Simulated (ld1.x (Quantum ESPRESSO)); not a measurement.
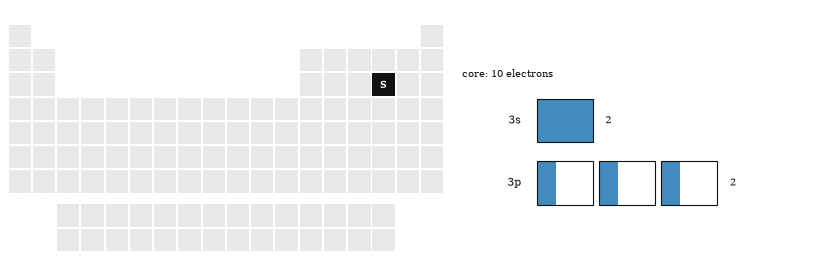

**Figure 1.** Left, the place of sulfur in the periodic table; right, the valence shells of the reference configuration: a box for each of the 2l + 1 orbitals, shaded by the share of the shell that is filled, with the electron count at the right.

Pseudopotential generation: S (part 1 of 2)

System: sulfur (S, Z = 16), core [Ne], reference valence 3s2 3p2 (an ion of charge +2), valence charge 6.
Method: PAW potential, PBE, non-relativistic, made with ld1.x (Quantum ESPRESSO) 7.5.

## The input
```
 &input
   title='S', zed=16., rel=0, dft='PBE', iswitch=3,
   config='[Ne] 3s2 3p2',
   nld=2, rlderiv=1.50, eminld=-5.0, emaxld=5.0, deld=0.02
 /
 &inputp
   pseudotype=3, lpaw=.true., tm=.true., lloc=-1, rcloc=1.00,
   nlcc=.true., new_core_ps=.true., rcore=0.70,
   which_augfun='PSQ', rmatch_augfun_nc=.true.,
   file_pseudopw='S.UPF', file_wfcaegen='ae.wfc', file_wfcncgen='nc.wfc', file_beta='beta', file_chi='chi', file_wfcusgen='us.wfc'
 /
4
3S  1  0   2.00   0.00  1.10  1.25  0.0
3S  1  0   0.00  -1.35  1.10  1.25  0.0
3P  2  1   2.00   0.00  1.25  1.35  0.0
3P  2  1   0.00   0.35  1.25  1.35  0.0
 &test
   configts(1)='3s2 3p2'
 /
```

## Input of the test run
```
 &input
   title='S', zed=16., rel=0, dft='PBE', iswitch=2,
   config='[Ne] 3s2 3p2'
 /
 &test
   file_pseudo='S.UPF', nconf=8,
   configts(1)='3s2 3p2',
   configts(2)='3s2 3p4',
   configts(3)='3s2 3p3',
   configts(4)='3s2 3p1',
   configts(5)='3s2 3p3.5',
   configts(6)='3s1 3p5',
   configts(7)='3s0 3p6',
   configts(8)='3s1 3p4'
 /
```

Launched with:
```bash
ld1.x < S.in > S.out
```

## The program's output
```
     Program LD1 v.7.5
     --------------------------- All-electron run ----------------------------

     S

     atomic number is 16.00
     dft =PBE   lsd =0 sic =0 latt =0  beta=0.20 tr2=1.0E-14
     Exchange-correlation= PBE
                           (   1   4   3   4   0   0   0)
     mesh =1151 r(mesh) =  99.72449 a.u. xmin = -7.00 dx = 0.01250
     1 Ry =  13.60569312 eV

     n l     nl                  e(Ry)          e(Ha)          e(eV)
     1 0     1S 1( 2.00)      -178.1627       -89.0813     -2424.0264
     2 0     2S 1( 2.00)       -17.3565        -8.6782      -236.1471
     2 1     2P 1( 6.00)       -13.3978        -6.6989      -182.2870
     3 0     3S 1( 2.00)        -2.8853        -1.4426       -39.2563
     3 1     3P 1( 2.00)        -2.0571        -1.0285       -27.9881

     final scf error:  5.0E-15 reached in  19 iterations

     Etot =    -793.326602 Ry,    -396.663301 Ha,  -10793.758287 eV

     Ekin =     792.390668 Ry,     396.195334 Ha,   10781.024262 eV
     Encl =   -1862.767456 Ry,    -931.383728 Ha,  -25344.242360 eV
     Eh   =     326.416290 Ry,     163.208145 Ha,    4441.119876 eV
     Exc  =     -49.366104 Ry,     -24.683052 Ha,    -671.660064 eV

     normalization and overlap integrals

     s(1S/1S) =  1.000000  <r> =   0.0973  <r2> =    0.0127  r(max) =   0.0641
     s(2S/2S) =  1.000000  <r> =   0.4805  <r2> =    0.2746  r(max) =   0.3877
     s(2P/2P) =  1.000000  <r> =   0.4423  <r2> =    0.2444  r(max) =   0.3254
     s(3S/3S) =  1.000000  <r> =   1.5822  <r2> =    2.8726  r(max) =   1.3701
     s(3P/3P) =  1.000000  <r> =   1.7672  <r2> =    3.6362  r(max) =   1.4954

     ------------------------ End of All-electron run ------------------------

     --------------------- Generating PAW atomic setup --------------------

      Generating local potential from pseudized AE potential:
      Matching radius rcloc =   1.0000

      Local pseudo, rcloc= 1.002 Estimated cut-off energy=    22.95 Ry

      Computing core charge for nlcc:

       r > 0.71 : true rho core
      Core charge pseudized with two Bessel functions
      Integrated core pseudo-charge :   7.02
      Wfc-us  3S rcutus= 1.255  Estimated cut-off energy=    27.20 Ry
      Wfc-us  3S rcutus= 1.255  Estimated cut-off energy=    29.31 Ry
      Wfc-us  3P rcutus= 1.353  Estimated cut-off energy=    40.04 Ry
      Wfc-us  3P rcutus= 1.353  Estimated cut-off energy=    44.24 Ry

     Required augmentation: PSQ   radius:    1.350000

     Q pseudized with Bessel functions
     Expected ecutrho=     183.8892 due to l1=  1   l2=  1

     Estimated PAW energy =  -63.323253 Ryd

     The PAW screened D coefficients
     1.46347     1.48679     0.00000     0.00000
     1.48679     1.50818     0.00000     0.00000
     0.00000     0.00000     0.85421     0.93448
     0.00000     0.00000     0.93448     1.02228

     The PAW descreened D coefficients (US)
     1.92922     1.81447     0.00000     0.00000
     1.81447     1.70707     0.00000     0.00000
     0.00000     0.00000     1.15333     1.06544
     0.00000     0.00000     1.06544     0.99016

     ------------------- End of pseudopotential generation -------------------

     --------------------------- All-electron run ----------------------------

     S

     atomic number is 16.00
     dft = SLA  PW   PBX  PBC   lsd =0 sic =0 latt =0  beta=0.20 tr2=1.0E-14
     Exchange-correlation=  SLA  PW   PBX  PBC
                           (   1   4   3   4   0   0   0)
     mesh =1151 r(mesh) =  99.72449 a.u. xmin = -7.00 dx = 0.01250
     1 Ry =  13.60569312 eV

     n l     nl                  e(Ry)          e(Ha)          e(eV)
     1 0     1S 1( 2.00)      -178.1627       -89.0813     -2424.0264
     2 0     2S 1( 2.00)       -17.3565        -8.6782      -236.1471
     2 1     2P 1( 6.00)       -13.3978        -6.6989      -182.2870
     3 0     3S 1( 2.00)        -2.8853        -1.4426       -39.2563
     3 1     3P 1( 2.00)        -2.0571        -1.0285       -27.9881

     final scf error:  5.0E-15 reached in  19 iterations

     Etot =    -793.326602 Ry,    -396.663301 Ha,  -10793.758287 eV

     Ekin =     792.390668 Ry,     396.195334 Ha,   10781.024262 eV
     Encl =   -1862.767456 Ry,    -931.383728 Ha,  -25344.242360 eV
     Eh   =     326.416290 Ry,     163.208145 Ha,    4441.119876 eV
     Exc  =     -49.366104 Ry,     -24.683052 Ha,    -671.660064 eV

     normalization and overlap integrals

     s(1S/1S) =  1.000000  <r> =   0.0973  <r2> =    0.0127  r(max) =   0.0641
     s(2S/2S) =  1.000000  <r> =   0.4805  <r2> =    0.2746  r(max) =   0.3877
     s(2P/2P) =  1.000000  <r> =   0.4423  <r2> =    0.2444  r(max) =   0.3254
     s(3S/3S) =  1.000000  <r> =   1.5822  <r2> =    2.8726  r(max) =   1.3701
     s(3P/3P) =  1.000000  <r> =   1.7672  <r2> =    3.6362  r(max) =   1.4954

     ------------------------ End of All-electron run ------------------------

     Computing logarithmic derivative in   1.50483
     Computing logarithmic derivative in   1.50483
     Computing the partial wave expansion
     R is outside the sphere for l=    0 j= 0.00
     R is outside the sphere for l=    0 j= 0.00
     R is outside the sphere for l=    1 j= 0.00
     R is outside the sphere for l=    1 j= 0.00

     ---------------------- Testing the pseudopotential ----------------------

     S

     atomic number is 16.00   valence charge is  6.00
     dft = SLA  PW   PBX  PBC   lsd =0 sic =0 latt =0  beta=0.20 tr2=1.0E-14
     mesh =1151 r(mesh) =  99.72449 xmin = -7.00 dx = 0.01250

     n l     nl             e AE (Ry)        e PS (Ry)    De AE-PS (Ry)
     1 0     3S   1( 2.00)       -2.88528       -2.88528        0.00000
     2 1     3P   1( 2.00)       -2.05709       -2.05709        0.00000

     eps = 2.1E-24  iter =  1

     Etot =    -793.326602 Ry,    -396.663301 Ha,  -10793.758287 eV
     Etotps =   -63.323253 Ry,     -31.661626 Ha,    -861.556745 eV

     Ekin =      22.991148 Ry,      11.495574 Ha,     312.810498 eV
     Encl =     -45.568434 Ry,     -22.784217 Ha,    -619.990133 eV
     Ehrt =       8.620138 Ry,       4.310069 Ha,     117.282954 eV
     Ecxc =     -49.366104 Ry,     -24.683052 Ha,    -671.660064 eV
     (Ecc =     -19.336695 Ry,      -9.668347 Ha,    -263.089132 eV)

     ---------------------- End of pseudopotential test ----------------------
```

## Output of the test run (extracts)
```
     ---------------------- Testing the pseudopotential ----------------------

     S

     atomic number is 16.00   valence charge is  6.00
     dft =SLA  PW   PBX  PBC   lsd =0 sic =0 latt =0  beta=0.20 tr2=1.0E-14
     mesh =1151 r(mesh) =  99.72449 xmin = -7.00 dx = 0.01250

     n l     nl             e AE (Ry)        e PS (Ry)    De AE-PS (Ry)
     1 0     3S   1( 2.00)       -2.88528       -2.88528       -0.00000
     2 1     3P   1( 2.00)       -2.05709       -2.05709       -0.00000

     eps = 3.7E-17  iter =  1

     Etot =    -793.326602 Ry,    -396.663301 Ha,  -10793.758288 eV
     Etotps =   -63.323253 Ry,     -31.661626 Ha,    -861.556745 eV

     Ekin =      22.991148 Ry,      11.495574 Ha,     312.810498 eV
     Encl =     -45.568434 Ry,     -22.784217 Ha,    -619.990133 eV
     Ehrt =       8.620138 Ry,       4.310069 Ha,     117.282954 eV
     Ecxc =     -49.366104 Ry,     -24.683052 Ha,    -671.660064 eV
     (Ecc =     -19.336695 Ry,      -9.668347 Ha,    -263.089132 eV)

     ---------------------- End of pseudopotential test ----------------------

     ---------------------- Testing the pseudopotential ----------------------

     S

     atomic number is 16.00   valence charge is  6.00
     dft =SLA  PW   PBX  PBC   lsd =0 sic =0 latt =0  beta=0.20 tr2=1.0E-14
     mesh =1151 r(mesh) =  99.72449 xmin = -7.00 dx = 0.01250

     n l     nl             e AE (Ry)        e PS (Ry)    De AE-PS (Ry)
     1 0     3S   1( 2.00)       -1.26002       -1.25969       -0.00033
     2 1     3P   1( 4.00)       -0.51605       -0.51593       -0.00012

     eps = 3.0E-15  iter = 13

     Etot =    -795.831310 Ry,    -397.915655 Ha,  -10827.836584 eV
     Etotps =   -65.827522 Ry,     -32.913761 Ha,    -895.629067 eV
     dEtot_ae =      -2.504709 Ry
     dEtot_ps =      -2.504270 Ry,   Delta E=      -0.000439 Ry

     Ekin =      26.005492 Ry,      13.002746 Ha,     353.822737 eV
     Encl =     -57.862765 Ry,     -28.931382 Ha,    -787.263019 eV
     Ehrt =      16.822165 Ry,       8.411082 Ha,     228.877212 eV
     Ecxc =     -50.792414 Ry,     -25.396207 Ha,    -691.065997 eV
     (Ecc =     -19.336695 Ry,      -9.668347 Ha,    -263.089132 eV)

     ---------------------- End of pseudopotential test ----------------------

     ---------------------- Testing the pseudopotential ----------------------

     S

     atomic number is 16.00   valence charge is  6.00
     dft =SLA  PW   PBX  PBC   lsd =0 sic =0 latt =0  beta=0.20 tr2=1.0E-14
     mesh =1151 r(mesh) =  99.72449 xmin = -7.00 dx = 0.01250

     n l     nl             e AE (Ry)        e PS (Ry)    De AE-PS (Ry)
     1 0     3S   1( 2.00)       -2.02172       -2.02130       -0.00042
     2 1     3P   1( 3.00)       -1.23538       -1.23508       -0.00030

     eps = 4.3E-15  iter =  6

     Etot =    -794.965313 Ry,    -397.482657 Ha,  -10816.054098 eV
     Etotps =   -64.961749 Ry,     -32.480874 Ha,    -883.849620 eV
     dEtot_ae =      -1.638712 Ry
     dEtot_ps =      -1.638496 Ry,   Delta E=      -0.000216 Ry

     Ekin =      25.000108 Ry,      12.500054 Ha,     340.143798 eV
     Encl =     -52.424617 Ry,     -26.212308 Ha,    -713.273247 eV
     Ehrt =      12.605378 Ry,       6.302689 Ha,     171.504903 eV
     Ecxc =     -50.142618 Ry,     -25.071309 Ha,    -682.225075 eV
     (Ecc =     -19.336695 Ry,      -9.668347 Ha,    -263.089132 eV)

     ---------------------- End of pseudopotential test ----------------------

     ---------------------- Testing the pseudopotential ----------------------

     S

     atomic number is 16.00   valence charge is  6.00
     dft =SLA  PW   PBX  PBC   lsd =0 sic =0 latt =0  beta=0.20 tr2=1.0E-14
     mesh =1151 r(mesh) =  99.72449 xmin = -7.00 dx = 0.01250

     n l     nl             e AE (Ry)        e PS (Ry)    De AE-PS (Ry)
     1 0     3S   1( 2.00)       -3.82802       -3.82964        0.00162
     2 1     3P   1( 1.00)       -2.96036       -2.96194        0.00157

     eps = 2.2E-16  iter =  6

     Etot =    -790.823966 Ry,    -395.411983 Ha,  -10759.708201 eV
     Etotps =   -60.819978 Ry,     -30.409989 Ha,    -827.497960 eV
     dEtot_ae =       2.502635 Ry
     dEtot_ps =       2.503275 Ry,   Delta E=      -0.000639 Ry

     Ekin =      19.815380 Ry,       9.907690 Ha,     269.601977 eV
     Encl =     -37.300314 Ry,     -18.650157 Ha,    -507.496627 eV
     Ehrt =       5.160755 Ry,       2.580377 Ha,      70.215644 eV
     Ecxc =     -48.495799 Ry,     -24.247899 Ha,    -659.818954 eV
     (Ecc =     -19.336695 Ry,      -9.668347 Ha,    -263.089132 eV)

     ---------------------- End of pseudopotential test ----------------------

     ---------------------- Testing the pseudopotential ----------------------

     S

     atomic number is 16.00   valence charge is  6.00
     dft =SLA  PW   PBX  PBC   lsd =0 sic =0 latt =0  beta=0.20 tr2=1.0E-14
     mesh =1151 r(mesh) =  99.72449 xmin = -7.00 dx = 0.01250

     n l     nl             e AE (Ry)        e PS (Ry)    De AE-PS (Ry)
     1 0     3S   1( 2.00)       -1.62617       -1.62577       -0.00041
     2 1     3P   1( 3.50)       -0.86115       -0.86092       -0.00023

     eps = 9.5E-15  iter =  7

     Etot =    -795.488324 Ry,    -397.744162 Ha,  -10823.170026 eV
     Etotps =   -65.484624 Ry,     -32.742312 Ha,    -890.963696 eV
     dEtot_ae =      -2.161723 Ry
     dEtot_ps =      -2.161371 Ry,   Delta E=      -0.000352 Ry

     Ekin =      25.617351 Ry,      12.808675 Ha,     348.541811 eV
     Encl =     -55.324497 Ry,     -27.662248 Ha,    -752.728128 eV
     Ehrt =      14.708470 Ry,       7.354235 Ha,     200.118923 eV
     Ecxc =     -50.485947 Ry,     -25.242973 Ha,    -686.896302 eV
     (Ecc =     -19.336695 Ry,      -9.668347 Ha,    -263.089132 eV)

     ---------------------- End of pseudopotential test ----------------------

     ---------------------- Testing the pseudopotential ----------------------

     S

     atomic number is 16.00   valence charge is  6.00
     dft =SLA  PW   PBX  PBC   lsd =0 sic =0 latt =0  beta=0.20 tr2=1.0E-14
     mesh =1151 r(mesh) =  99.72449 xmin = -7.00 dx = 0.01250

     n l     nl             e AE (Ry)        e PS (Ry)    De AE-PS (Ry)
     1 0     3S   1( 1.00)       -1.30876       -1.30856       -0.00020
     2 1     3P   1( 5.00)       -0.55601       -0.55594       -0.00007

     eps = 1.7E-15  iter =  8

     Etot =    -795.082866 Ry,    -397.541433 Ha,  -10817.653484 eV
     Etotps =   -65.079242 Ry,     -32.539621 Ha,    -885.448193 eV
     dEtot_ae =      -1.756264 Ry
     dEtot_ps =      -1.755989 Ry,   Delta E=      -0.000275 Ry

     Ekin =      25.172947 Ry,      12.586474 Ha,     342.495398 eV
     Encl =     -56.117979 Ry,     -28.058990 Ha,    -763.524005 eV
     Ehrt =      16.552390 Ry,       8.276195 Ha,     225.206740 eV
     Ecxc =     -50.686600 Ry,     -25.343300 Ha,    -689.626327 eV
     (Ecc =     -19.336695 Ry,      -9.668347 Ha,    -263.089132 eV)

     ---------------------- End of pseudopotential test ----------------------
```

(Continued in part 2.) Outcome of the run: generated, with a ghost state.

The calculation behind this needed 1.1 s on one thread (processor not recorded).
